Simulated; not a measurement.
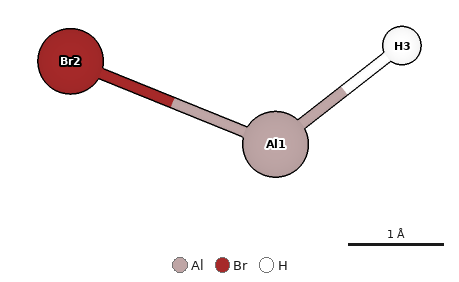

AlHBr (multiplicity 2) (coarse preliminary run), before the relaxation. A ball-and-stick model, seen face on.

The start comes from a force field.

The calculation used UKS PBE-D4/def2-SVP.

Input file:
```yaml
crystal:
  periodic: [false, false, false]
  atoms:
    - {symbol: Al, position_ang: [-0.283300, -0.622000, -0.231000]}
    - {symbol: Br, position_ang: [1.660200, -0.013500, 0.909900]}
    - {symbol: H, position_ang: [-1.387900, 0.570700, -0.692200]}
basis:
  gaussian: {orbitals: def2-SVP}
magnetization: {spin_polarized: true, initial_magnetization: 1}
hamiltonian: {xc: pbe, dispersion: d4}
relax: {f_tol: 0.03, max_steps: 200}
```

### Where does the relaxation end?

H3 moves most after the best rigid fit: 0.085 Å. By element the largest moves are H 0.085 Å, Br 0.072 Å, Al 0.021 Å. Near-neighbour distances that change, for instance: Al1–H3 1.690 → 1.623 Å, Al1–Br2 2.334 → 2.293 Å. Bond angles that change, for instance: Br2–Al1–H3 119.6° → 115.8°. The energy falls by 0.036 eV in 2 geometry steps. The largest force component goes from 0.46 to 0.0031 eV/Å. The run took about 7 core-seconds on a shared host.

Final geometry:

```xyz
3

Al   -0.2968   -0.6348   -0.2400
Br    1.5989    0.0082    0.8789
H    -1.3130    0.5618   -0.6522
```

After the run, drawn alike:

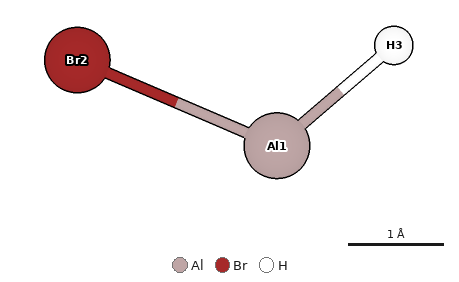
